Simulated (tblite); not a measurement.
## C6H10BNO: geometry relaxation

The run: geometry relaxation of C6H10BNO. Method and program: GFN2-xTB geometry optimisation, gas phase (tblite 0.8.0).

It belongs to a series of runs on one base structure; here: H on C replaced by CHO.

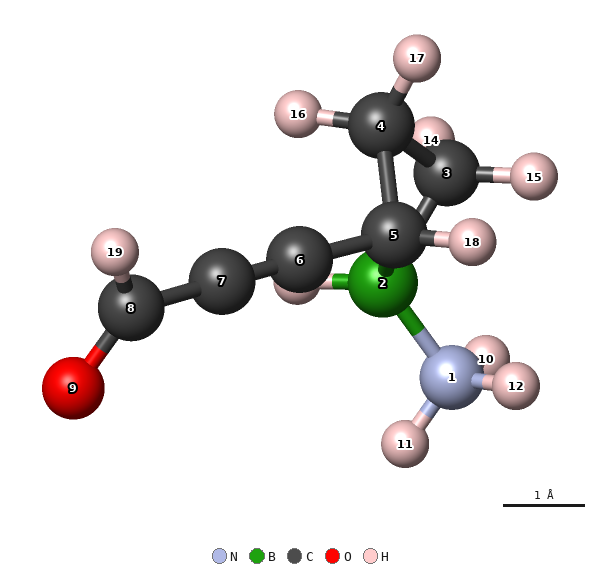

Fig. 1: The structure as given in the input (ball-and-stick view, seen at a tilt; atoms are numbered from 1 in the order of the input). Bond lengths as drawn: B–C 1.58 to 1.62 Å, B–H 1.17 Å, B–N 1.51 Å, C–C 1.21 to 1.53 Å, C–H 1.09 to 1.13 Å, C–O 1.25 Å and H–N 1.03 to 1.07 Å.

Summary:

```tsv
quantity	value
outcome	converged
total energy	−709.0642 eV
hardware	1 CPU thread, shared host
wall time	1.1 s
peak memory	0.18 GiB
```

Input file:
```
{"job": {"kind": "relax", "xc": "GFN2-xTB", "basis": "xTB"}, "charge": 0, "multiplicity": 1}
N     -1.668000     1.666100    -0.178900
B     -0.946700     0.377000    -0.499900
C     -1.838900    -0.878300    -0.000800
C     -0.520500    -1.586800     0.158000
C      0.011300    -0.223900     0.608700
C      1.404100    -0.078000     0.209300
C      2.564600     0.063500    -0.103400
C      3.956100     0.236800    -0.444300
O      4.361600     1.149200    -1.203300
H     -2.688400     1.507100    -0.464900
H     -1.330100     2.422200    -0.787400
H     -1.685400     1.856100     0.835100
H     -0.620400     0.234900    -1.614200
H     -2.502800    -1.286300    -0.769600
H     -2.311800    -0.706600     1.009300
H     -0.138300    -1.847600    -0.850300
H     -0.468100    -2.374400     0.922300
H     -0.235700    -0.026100     1.659100
H      4.647500    -0.495700    -0.004600
```

The first line tells a small driver script what to run in tblite; the rest is the geometry in Å.

Command:
```bash
OMP_NUM_THREADS=1 python <driver script> task.json out
```

Log:
```
step      E/eV     max force
  0    -707.79144    3.472
  1    -708.16913    3.568
  2    -708.33403    3.785
  3    -708.43484    2.607
  4    -708.55678    0.766
  5    -708.64008    0.910
  6    -708.68615    0.490
  7    -708.71661    0.521
  8    -708.74500    0.489
  9    -708.76897    0.445
 10    -708.78924    0.362
 11    -708.80538    0.341
 12    -708.81893    0.271
 13    -708.83130    0.289
 14    -708.84282    0.238
 15    -708.85186    0.209
 16    -708.85943    0.180
 17    -708.86735    0.214
 18    -708.87625    0.265
 19    -708.88602    0.263
 20    -708.89550    0.224
 21    -708.90312    0.210
 22    -708.90912    0.167
 23    -708.91452    0.172
 24    -708.92015    0.214
 25    -708.92644    0.203
 26    -708.93232    0.164
 27    -708.93669    0.140
 28    -708.94031    0.176
 29    -708.94448    0.218
 30    -708.94914    0.200
 31    -708.95331    0.134
 32    -708.95664    0.142
 33    -708.95972    0.132
 34    -708.96308    0.140
 35    -708.96629    0.130
 36    -708.96856    0.108
 37    -708.97020    0.095
 38    -708.97211    0.111
 39    -708.97481    0.126
 40    -708.97809    0.180
 41    -708.98105    0.224
 42    -708.98297    0.175
 43    -708.98573    0.144
 44    -708.98801    0.145
 45    -708.98965    0.124
 46    -708.99144    0.104
 47    -708.99359    0.110
 48    -708.99684    0.145
 49    -709.00039    0.150
 50    -709.00477    0.256
 51    -709.00819    0.136
 52    -709.01314    0.138
 53    -709.01584    0.217
 54    -709.01863    0.150
 55    -709.02118    0.191
 56    -709.02424    0.142
 57    -709.02720    0.140
 58    -709.03047    0.167
 59    -709.03314    0.136
 60    -709.03628    0.106
 61    -709.03893    0.123
 62    -709.04180    0.124
 63    -709.04422    0.165
 64    -709.04610    0.130
 65    -709.04741    0.227
 66    -709.04896    0.161
 67    -709.05084    0.085
 68    -709.05315    0.074
 69    -709.05416    0.114
 70    -709.05529    0.100
 71    -709.05629    0.093
 72    -709.05704    0.054
 73    -709.05756    0.069
 74    -709.05808    0.084
 75    -709.05869    0.132
 76    -709.05934    0.076
 77    -709.05997    0.060
 78    -709.06069    0.061
 79    -709.06112    0.059
 80    -709.06173    0.044
 81    -709.06204    0.044
 82    -709.06231    0.041
 83    -709.06266    0.057
 84    -709.06310    0.066
 85    -709.06348    0.072
 86    -709.06372    0.031
 87    -709.06388    0.024
 88    -709.06399    0.022
 89    -709.06407    0.018
 90    -709.06412    0.012
 91    -709.06415    0.011
 92    -709.06417    0.011
 93    -709.06419    0.010
 94    -709.06420    0.010
```

Trajectory as extended XYZ (Å, eV, eV/Å), 11 of the 95 frames kept, from step=0 to step=94:
```
19
Properties=species:S:1:pos:R:3:forces:R:3 step=0 energy=-707.79144
N    -1.6680    1.6661   -0.1789   -2.5820   1.6950  -0.4450
B    -0.9467    0.3770   -0.4999   -0.8430  -1.2950   0.0960
C    -1.8389   -0.8783   -0.0008   -1.7380  -0.0680  -0.7970
C    -0.5205   -1.5868    0.1580   -0.1220  -0.4440   0.7440
C     0.0113   -0.2239    0.6087    3.3900   0.2020  -0.7240
C     1.4041   -0.0780    0.2093   -0.1910   0.1580   1.3720
C     2.5646    0.0635   -0.1034    1.1770  -0.0730  -0.1060
C     3.9561    0.2368   -0.4443   -0.4660   2.1170  -1.8880
O     4.3616    1.1492   -1.2033   -0.7530  -2.1360   1.8700
H    -2.6884    1.5071   -0.4649    1.5010   0.3610   0.4710
H    -1.3301    2.4222   -0.7874   -0.0050   0.0400   0.7670
H    -1.6854    1.8561    0.8351    0.2540   0.2450  -0.7020
H    -0.6204    0.2349   -1.6142    0.1740   0.4680  -0.2940
H    -2.5028   -1.2863   -0.7696   -0.5030  -0.4260   0.6560
H    -2.3118   -0.7066    1.0093    0.0420  -0.4520  -1.1790
H    -0.1383   -1.8476   -0.8503   -0.0090  -0.2490   1.0040
H    -0.4681   -2.3744    0.9223    0.1670  -0.1250  -0.5610
H    -0.2357   -0.0261    1.6591    0.5180  -0.0410  -0.3140
H     4.6475   -0.4957   -0.0046   -0.0110   0.0230   0.0310
19
Properties=species:S:1:pos:R:3:forces:R:3 step=9 energy=-708.76897
N    -1.7388    1.7511   -0.1926    0.0430   0.0600   0.0860
B    -1.0094    0.3406   -0.5252   -0.1230  -0.2060   0.0410
C    -1.9009   -0.9397   -0.0646    0.0640  -0.0470   0.0140
C    -0.5386   -1.6141    0.1983   -0.0220   0.0800   0.0690
C     0.0949   -0.2346    0.5505    0.0130  -0.1660   0.0420
C     1.4926   -0.0826    0.3213    0.0600  -0.0360  -0.4340
C     2.6267    0.0646   -0.0800    0.0220   0.1130   0.0990
C     3.9735    0.2672   -0.4666    0.1580  -0.0120  -0.0580
O     4.3858    1.1441   -1.1967   -0.1080  -0.3070   0.3030
H    -2.7057    1.6090   -0.4581   -0.1060   0.1380  -0.0180
H    -1.3336    2.5202   -0.7111    0.0690   0.0760  -0.1140
H    -1.6754    1.9505    0.7971   -0.0420  -0.0010   0.2130
H    -0.6325    0.3571   -1.6456   -0.0820   0.0780  -0.0040
H    -2.6162   -1.4568   -0.7087    0.2850  -0.0870  -0.1020
H    -2.4147   -0.7823    0.8925    0.0940  -0.0260  -0.0690
H    -0.1079   -1.9598   -0.7446   -0.0650  -0.0580   0.1470
H    -0.4662   -2.4207    0.9334   -0.0930   0.1840   0.0570
H    -0.1029   -0.0015    1.6040   -0.1170  -0.0060  -0.0980
H     4.6594   -0.5031   -0.0230   -0.0500   0.2220  -0.1760
19
Properties=species:S:1:pos:R:3:forces:R:3 step=19 energy=-708.88602
N    -1.7552    1.7767   -0.1439    0.0000   0.0080   0.0140
B    -1.0691    0.3421   -0.5417    0.1410  -0.2130  -0.0620
C    -1.8986   -0.9818   -0.0990    0.0360  -0.1250  -0.0100
C    -0.5436   -1.6262    0.2403    0.0570   0.0670   0.0460
C     0.0964   -0.2306    0.4755    0.0320  -0.0470   0.0570
C     1.4863   -0.0746    0.1961    0.0720  -0.0160  -0.0470
C     2.6641    0.0595   -0.0568   -0.1720   0.0190  -0.0360
C     4.0073    0.2641   -0.4512   -0.0240  -0.0990  -0.0640
O     4.4039    1.1628   -1.1579    0.0550  -0.0600   0.1410
H    -2.7311    1.7488   -0.4241    0.0080  -0.0100  -0.0190
H    -1.2746    2.5084   -0.6551    0.0420   0.0490  -0.0320
H    -1.6954    1.9766    0.8483    0.0190  -0.1030   0.1440
H    -0.7364    0.4221   -1.6752   -0.0820   0.0140  -0.0100
H    -2.4951   -1.5642   -0.8005   -0.0890   0.0920   0.0280
H    -2.4622   -0.8543    0.8285   -0.1270  -0.0340  -0.1060
H    -0.1139   -2.0956   -0.6478   -0.0080   0.0210   0.1710
H    -0.5186   -2.3368    1.0777    0.0390   0.2000  -0.1660
H    -0.0678    0.0347    1.5243   -0.0190   0.1110   0.0200
H     4.6938   -0.5225   -0.0575    0.0200   0.1260  -0.0700
19
Properties=species:S:1:pos:R:3:forces:R:3 step=28 energy=-708.94031
N    -1.7377    1.7560   -0.0933   -0.0560   0.0360  -0.0330
B    -1.1063    0.3286   -0.5767    0.1290  -0.1050  -0.0570
C    -1.9096   -1.0132   -0.1413    0.0320  -0.0660   0.0590
C    -0.5529   -1.6016    0.3013    0.0470   0.0000   0.0070
C     0.0920   -0.1994    0.4256    0.0210  -0.0020  -0.0180
C     1.4808   -0.0771    0.1143   -0.0050   0.0270   0.0170
C     2.6617    0.0295   -0.1385   -0.0520  -0.0040  -0.0100
C     4.0235    0.2505   -0.4638   -0.0600  -0.0080  -0.0090
O     4.4520    1.2067   -1.0681    0.0160   0.0380   0.0240
H    -2.7050    1.8139   -0.3941   -0.0660  -0.0240  -0.0070
H    -1.2024    2.4826   -0.5576    0.0350   0.0570   0.1010
H    -1.6859    1.8707    0.9155    0.0230  -0.0480  -0.0140
H    -0.8551    0.4388   -1.7264    0.0640   0.0280  -0.0240
H    -2.4419   -1.5889   -0.8990    0.0970  -0.0600   0.0410
H    -2.5754   -0.9264    0.7175   -0.0270   0.0740   0.0510
H    -0.0798   -2.1667   -0.5008   -0.0480   0.0230  -0.0090
H    -0.5258   -2.2084    1.2104   -0.1260   0.0380  -0.0510
H    -0.0527    0.1575    1.4534    0.0450   0.0300  -0.0490
H     4.7109   -0.5438   -0.0984   -0.0700  -0.0340  -0.0190
19
Properties=species:S:1:pos:R:3:forces:R:3 step=38 energy=-708.97211
N    -1.7284    1.7219   -0.0721   -0.0560   0.0390   0.0000
B    -1.1027    0.3195   -0.6345    0.0860  -0.0450   0.0180
C    -1.8982   -1.0210   -0.1716   -0.0110  -0.0460   0.0320
C    -0.5643   -1.5731    0.3610    0.0180  -0.0050  -0.0070
C     0.0942   -0.1759    0.3936   -0.0330   0.0250  -0.0420
C     1.4722   -0.0738    0.0564   -0.0620  -0.0220   0.0410
C     2.6437    0.0338   -0.2275    0.0150   0.0020   0.0340
C     4.0147    0.2490   -0.4834   -0.0140   0.0130  -0.0250
O     4.4914    1.2533   -0.9594    0.0810   0.0750  -0.0090
H    -2.6881    1.8373   -0.3825   -0.0360  -0.0170  -0.0380
H    -1.1647    2.4949   -0.4163    0.0040  -0.0420   0.0270
H    -1.6973    1.7066    0.9449   -0.0370  -0.0030  -0.0370
H    -0.8561    0.4532   -1.7832    0.0290   0.0460   0.0430
H    -2.3564   -1.6655   -0.9185   -0.0610   0.0300  -0.0460
H    -2.6184   -0.9044    0.6390   -0.0260   0.0620   0.0300
H    -0.0869   -2.2029   -0.3874    0.0520  -0.0020   0.0290
H    -0.5960   -2.1169    1.3064    0.0060   0.0380   0.0270
H    -0.0254    0.2739    1.3886    0.0000  -0.0710  -0.0300
H     4.6570   -0.6005   -0.1733    0.0460  -0.0770  -0.0490
19
Properties=species:S:1:pos:R:3:forces:R:3 step=47 energy=-708.99359
N    -1.7564    1.6813   -0.0737    0.0190   0.0750   0.0590
B    -1.0776    0.3173   -0.6620    0.0770  -0.0090   0.0370
C    -1.8842   -1.0106   -0.1919   -0.0040  -0.0460   0.0290
C    -0.5697   -1.5638    0.3938    0.0030   0.0480  -0.0100
C     0.1042   -0.1737    0.3876   -0.0220   0.0560  -0.0020
C     1.4804   -0.0739    0.0459   -0.0430  -0.0150   0.0730
C     2.6469    0.0726   -0.2440    0.0200  -0.0290  -0.0270
C     4.0206    0.2511   -0.5134    0.0410   0.0610   0.0740
O     4.5533    1.2828   -0.8558   -0.0100  -0.0220   0.0020
H    -2.6960    1.8205   -0.4359    0.0440  -0.0220  -0.0430
H    -1.1665    2.4718   -0.3187   -0.0280   0.0100  -0.0080
H    -1.7901    1.5898    0.9396   -0.0630   0.0260  -0.0490
H    -0.7895    0.4920   -1.7943   -0.0580  -0.0190   0.0130
H    -2.3649   -1.6643   -0.9152    0.0290  -0.0360  -0.0600
H    -2.6119   -0.8256    0.6017   -0.0030  -0.0500   0.0340
H    -0.0690   -2.2386   -0.2997   -0.0590   0.0110   0.0370
H    -0.6342   -2.0402    1.3749   -0.0060  -0.0320  -0.0640
H    -0.0219    0.2898    1.3731    0.0410   0.0360   0.0030
H     4.6167   -0.6691   -0.3319    0.0230  -0.0430  -0.0990
19
Properties=species:S:1:pos:R:3:forces:R:3 step=56 energy=-709.02424
N    -1.7858    1.6691   -0.0743   -0.0460   0.0390   0.0330
B    -1.0616    0.3263   -0.6466    0.1350   0.0250   0.0360
C    -1.8690   -1.0040   -0.1953    0.0490  -0.0330   0.0120
C    -0.5728   -1.5407    0.4379    0.0600   0.0460   0.0100
C     0.1286   -0.1630    0.4089   -0.0370   0.1140  -0.0170
C     1.5100   -0.0837    0.0743   -0.0620   0.0160  -0.0420
C     2.6763    0.0738   -0.2194    0.0060  -0.0700  -0.0180
C     4.0431    0.2349   -0.5404   -0.0050   0.0300  -0.0250
O     4.6236    1.2877   -0.6918   -0.0580  -0.0240   0.0540
H    -2.6595    1.7929   -0.5768    0.0000   0.0660  -0.0140
H    -1.1849    2.4776   -0.2091   -0.0080  -0.0040   0.0040
H    -1.9832    1.5441    0.9163    0.0250   0.0160  -0.0340
H    -0.7952    0.5163   -1.7808    0.0400  -0.0320  -0.0070
H    -2.2944   -1.6600   -0.9503   -0.0470  -0.0430   0.0080
H    -2.6271   -0.8434    0.5754   -0.0460  -0.0340  -0.0620
H    -0.0712   -2.2581   -0.2085    0.0170   0.0260   0.0090
H    -0.6854   -1.9738    1.4305    0.0590  -0.0830   0.0610
H     0.0111    0.3432    1.3751   -0.0200  -0.0420   0.0130
H     4.5879   -0.7298   -0.6448   -0.0640  -0.0140  -0.0210
19
Properties=species:S:1:pos:R:3:forces:R:3 step=66 energy=-709.04896
N    -1.8152    1.6847   -0.0986    0.0300  -0.0280   0.0130
B    -1.0482    0.3351   -0.6199    0.0400  -0.0080   0.0240
C    -1.8443   -1.0142   -0.1873    0.0140   0.0430  -0.0340
C    -0.5488   -1.5228    0.4719    0.0150   0.0440  -0.0070
C     0.1236   -0.1305    0.4604    0.0260   0.0500   0.0030
C     1.4957   -0.0498    0.0972   -0.0440  -0.0540   0.0570
C     2.6642    0.0170   -0.2185    0.0090   0.0060  -0.0350
C     4.0195    0.1944   -0.5699   -0.0710   0.1390  -0.0390
O     4.6148    1.2509   -0.5499    0.0210  -0.0860   0.0260
H    -2.6341    1.8304   -0.6802   -0.0150   0.0320  -0.0170
H    -1.1997    2.4915   -0.1585    0.0220  -0.0290  -0.0210
H    -2.1063    1.5477    0.8660    0.0150  -0.0120   0.0000
H    -0.7326    0.5002   -1.7474   -0.0200   0.0190   0.0310
H    -2.2315   -1.6750   -0.9599   -0.0190  -0.0410   0.0130
H    -2.6421   -0.8703    0.5461    0.0430  -0.0450   0.0150
H    -0.0225   -2.2169   -0.1781    0.0470  -0.0100  -0.0380
H    -0.6402   -1.9794    1.4578   -0.0630   0.0050   0.0290
H     0.0146    0.3583    1.4349   -0.0590   0.0120  -0.0160
H     4.5234   -0.7420   -0.8862    0.0090  -0.0360  -0.0050
19
Properties=species:S:1:pos:R:3:forces:R:3 step=75 energy=-709.05869
N    -1.8228    1.6800   -0.1067    0.0430   0.0070   0.0190
B    -1.0426    0.3334   -0.6167   -0.0220  -0.0070  -0.0240
C    -1.8226   -1.0307   -0.2000   -0.0120   0.0600  -0.0010
C    -0.5363   -1.5109    0.4940    0.0040   0.0120   0.0070
C     0.1170   -0.1088    0.4872    0.0060  -0.0110   0.0030
C     1.4885   -0.0320    0.1262   -0.0220   0.0040  -0.0120
C     2.6421    0.0181   -0.2452   -0.0050   0.0210   0.0420
C     3.9987    0.1812   -0.5954    0.0040   0.1150  -0.0150
O     4.6369    1.2057   -0.4686   -0.0230  -0.1290  -0.0130
H    -2.6109    1.8711   -0.7189    0.0070  -0.0250   0.0130
H    -1.1789    2.4670   -0.1257   -0.0020  -0.0270   0.0050
H    -2.1543    1.5302    0.8432    0.0020   0.0030  -0.0200
H    -0.7126    0.5154   -1.7362    0.0080  -0.0190  -0.0020
H    -2.1941   -1.7054   -0.9701    0.0350   0.0050   0.0190
H    -2.6250   -0.9028    0.5293   -0.0430   0.0080  -0.0040
H     0.0219   -2.2009   -0.1344    0.0280  -0.0180   0.0050
H    -0.6613   -1.9563    1.4827    0.0130  -0.0010  -0.0180
H    -0.0178    0.3918    1.4524    0.0030  -0.0200  -0.0160
H     4.4641   -0.7366   -1.0168   -0.0230   0.0220   0.0100
19
Properties=species:S:1:pos:R:3:forces:R:3 step=85 energy=-709.06348
N    -1.8153    1.6718   -0.1105    0.0140   0.0030   0.0010
B    -1.0389    0.3275   -0.6167   -0.0010   0.0020  -0.0280
C    -1.8135   -1.0394   -0.2061   -0.0110   0.0300  -0.0050
C    -0.5339   -1.5029    0.5119    0.0000   0.0010   0.0150
C     0.1098   -0.0968    0.5027    0.0060  -0.0280   0.0160
C     1.4792   -0.0141    0.1437    0.0040   0.0150   0.0010
C     2.6304    0.0647   -0.2277   -0.0090  -0.0340   0.0100
C     3.9814    0.1850   -0.6091   -0.0360   0.0260  -0.0170
O     4.6857    1.1540   -0.4302    0.0580   0.0420   0.0100
H    -2.5818    1.8807   -0.7425   -0.0200   0.0140  -0.0120
H    -1.1567    2.4459   -0.0971   -0.0090   0.0040  -0.0090
H    -2.1775    1.5134    0.8256   -0.0070  -0.0060   0.0210
H    -0.6975    0.5059   -1.7324    0.0180  -0.0020  -0.0230
H    -2.1560   -1.7243   -0.9793    0.0060   0.0040  -0.0070
H    -2.6378   -0.9145    0.4991   -0.0100  -0.0150   0.0240
H     0.0403   -2.1955   -0.1002    0.0060  -0.0030   0.0010
H    -0.6667   -1.9394    1.5027   -0.0060  -0.0060   0.0060
H    -0.0359    0.4086    1.4631    0.0010  -0.0130   0.0020
H     4.3750   -0.7212   -1.1168   -0.0020  -0.0330  -0.0070
19
Properties=species:S:1:pos:R:3:forces:R:3 step=94 energy=-709.06420
N    -1.8169    1.6729   -0.1166    0.0030   0.0040  -0.0010
B    -1.0344    0.3279   -0.6146    0.0040   0.0040   0.0020
C    -1.8125   -1.0369   -0.2039    0.0010   0.0010  -0.0020
C    -0.5330   -1.5044    0.5129   -0.0020  -0.0050  -0.0010
C     0.1102   -0.0981    0.5115   -0.0010  -0.0090   0.0030
C     1.4805   -0.0106    0.1554   -0.0030   0.0040   0.0020
C     2.6316    0.0708   -0.2165   -0.0040  -0.0020   0.0030
C     3.9789    0.1885   -0.6129   -0.0080   0.0010  -0.0020
O     4.6993    1.1448   -0.4279    0.0020   0.0070   0.0020
H    -2.5808    1.8804   -0.7531   -0.0030  -0.0020  -0.0020
H    -1.1613    2.4495   -0.1017   -0.0020   0.0030   0.0000
H    -2.1851    1.5149    0.8178    0.0070   0.0000   0.0030
H    -0.6834    0.5014   -1.7290   -0.0010  -0.0020   0.0000
H    -2.1553   -1.7199   -0.9788   -0.0010   0.0000  -0.0030
H    -2.6356   -0.9156    0.5043    0.0020   0.0010  -0.0010
H     0.0420   -2.1933   -0.1028    0.0020  -0.0020   0.0030
H    -0.6674   -1.9474    1.5008    0.0000   0.0020   0.0020
H    -0.0407    0.4010    1.4743    0.0020   0.0010  -0.0030
H     4.3540   -0.7166   -1.1393    0.0010  -0.0050  -0.0030
```

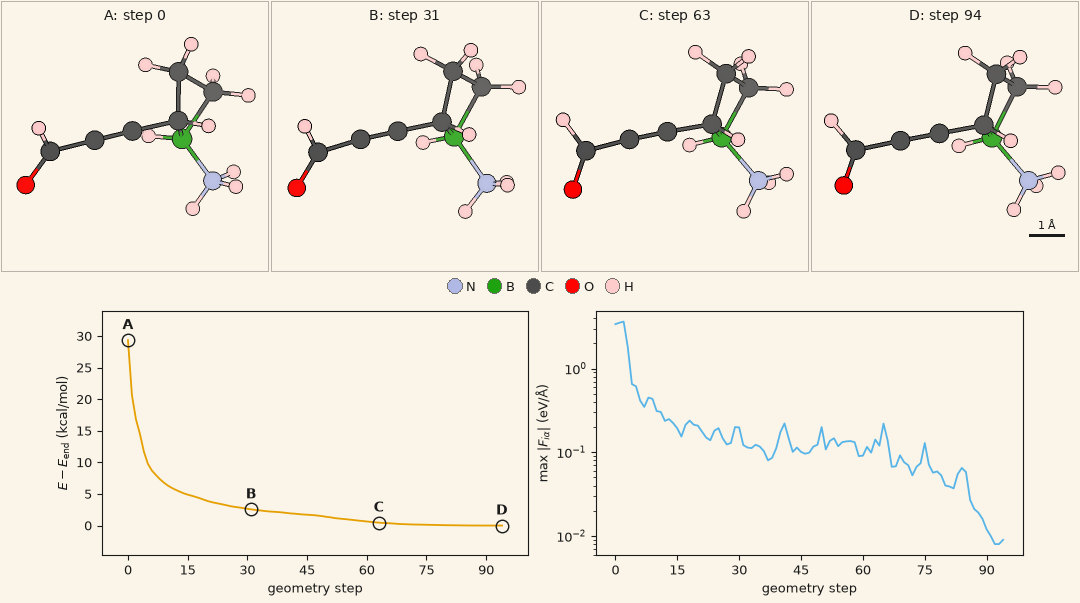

Fig. 2: Frames of the relaxation (ball-and-stick view, seen at a tilt) above the curves, on which the letters mark them (steps are counted from 0).

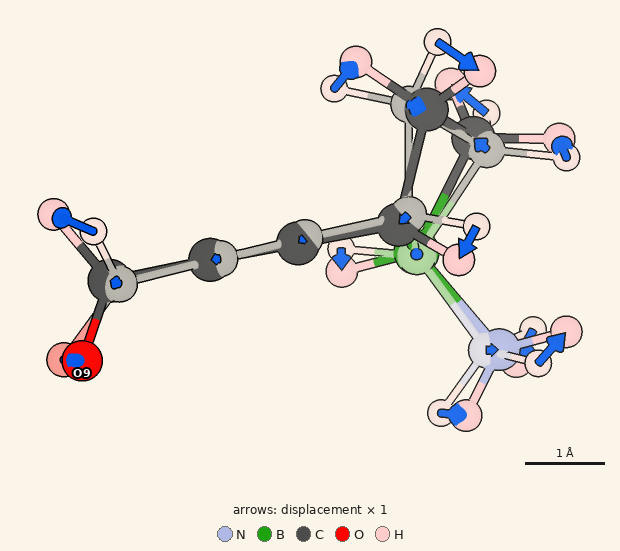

Fig. 3: Start (faint) and end (solid) with the displacements as blue arrows, at true length (ball-and-stick view, seen at a tilt). The two geometries are laid on each other by the best rigid fit. After 94 geometry steps the energy has fallen by 29.4 kcal/mol. The largest force component goes from 3.4 to 0.009 eV/Å. The atom that moves furthest after the best rigid fit is H19 (1.20 Å). By element the largest moves are H 1.20 Å, O 0.86 Å, C 0.34 Å, N 0.17 Å, B 0.15 Å. Among the contacts that change: N1–B2 1.512 → 1.634 Å, B2–C5 1.584 → 1.661 Å, N1–H10 1.072 → 1.016 Å, C8–O9 1.254 → 1.211 Å. Among the angles that change: C3–B2–H13 110.7° → 120.3°, C3–C4–C5 85.2° → 94.0°, H14–C3–H15 115.5° → 107.1°. (Atoms are counted from 1 in the order of the input.)

Hardware used: one thread of Arm Neoverse N1. The machine was shared with other jobs.
